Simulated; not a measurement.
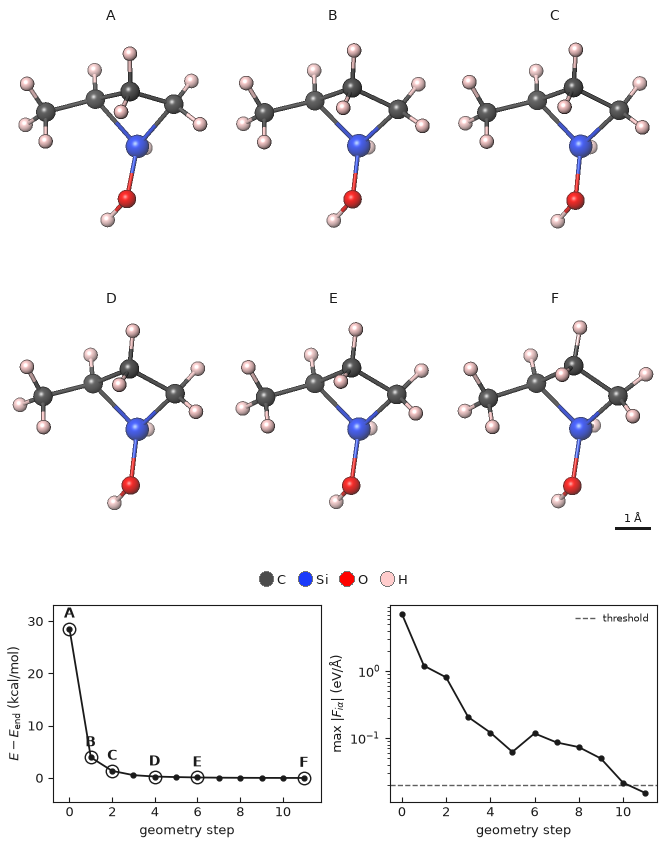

Frames of a relaxation of C4H10OSi, marked on the history of the run. Style: ball-and-stick. Shown at a tilt.

The run prepares the start of a later molecular dynamics calculation, from a guessed geometry.

Computed with RKS BLYP/STO-3G. Set-up: no spin polarisation; force threshold 0.02 eV/Å; at most 40 steps.

Q: Describe the path.

A: An H atom moves most after the best rigid fit: 0.62 Å. By element the largest moves are H 0.62 Å, C 0.31 Å, O 0.24 Å, Si 0.08 Å. Near-neighbour distances that change, for instance: C–C 1.517 → 1.600 Å, C–H 1.030 → 1.107 Å, O–Si 1.656 → 1.732 Å, C–H 1.167 → 1.110 Å. Bond angles that change, for instance: Si–O–H 116.8° → 102.9°, C–C–H 123.3° → 112.4°, C–C–H 118.9° → 111.1°. Over 11 geometry steps the energy falls by 28.6 kcal/mol. Largest force component: 7.2 eV/Å at the start, 0.015 eV/Å at the end. From step 0 to 1: an H atom moves most (0.19 Å), energy −24.6 kcal/mol. From step 1 to 2: an H atom moves most (0.08 Å), energy −2.59 kcal/mol. From step 2 to 4: H atoms move most (0.16 Å), energy −1.09 kcal/mol. From step 4 to 6: an H atom moves most (0.12 Å), energy −0.18 kcal/mol. From step 6 to 11: H atoms move most (0.20 Å), energy −0.09 kcal/mol.

Limits of the set-up: STO-3G is a minimal basis, so the numbers are rough.

Time and hardware: the BLYP/STO-3G relaxation behind this (16 atoms in its input) took 50 s on one thread of Arm Neoverse V1, with a peak memory of 0.13 GiB. Launch command: `dft run input.yaml --threads 1 --pin off --max-ram 2048MiB --backend cpu --events-out ev --progress --plain --runs-dir out`. The host was shared with other jobs. The program was a development build.
